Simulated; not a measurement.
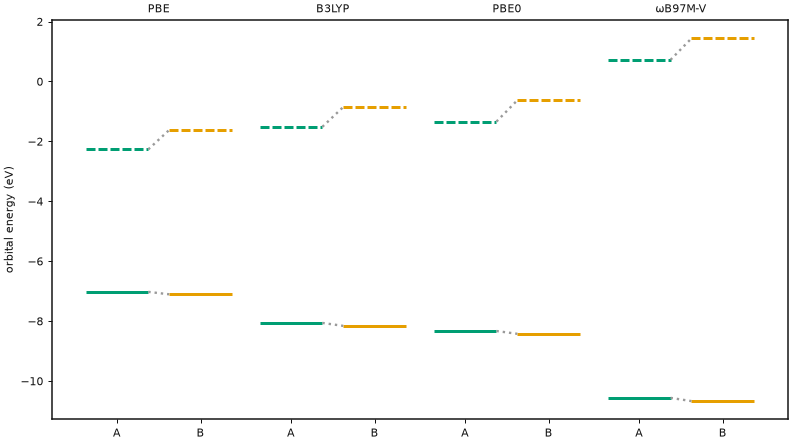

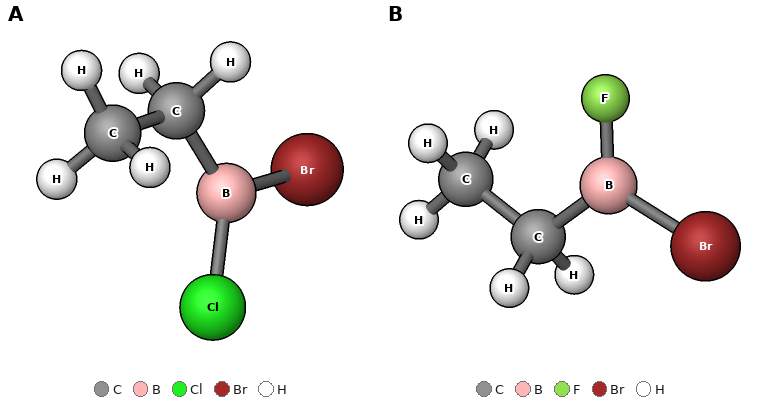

One change: A, C₂H₅BBrCl (SMILES CCB(Cl)Br), becomes B, C₂H₅BBrF (SMILES CCB(F)Br). Cl on B is replaced by F. HOMO (solid) and LUMO (dashed) computed in def2-TZVPP at PBE0-D4/def2-TZVP geometries, both minima by their frequencies, gas phase. Empty levels above zero depend strongly on the basis.

Q: What does the change do to HOMO and LUMO?

A: PBE: the HOMO falls by 0.08 eV, the LUMO rises by 0.65 eV, and the separation goes from 4.76 to 5.49 eV. B3LYP: the HOMO falls by 0.10 eV, the LUMO rises by 0.66 eV, and the separation goes from 6.55 to 7.31 eV. PBE0: the HOMO falls by 0.09 eV, the LUMO rises by 0.71 eV, and the separation goes from 6.99 to 7.80 eV. ωB97M-V: the HOMO falls by 0.11 eV, the LUMO rises by 0.71 eV, and the separation goes from 11.29 to 12.11 eV.

Q: Do the functionals agree on the effect?

A: They agree on the direction for both levels; the HOMO shift lies between −0.11 and −0.08 eV and the LUMO shift between 0.65 and 0.71 eV, while the separations themselves differ by up to 6.6 eV between functionals.

Note: one conformer of each flexible molecule.
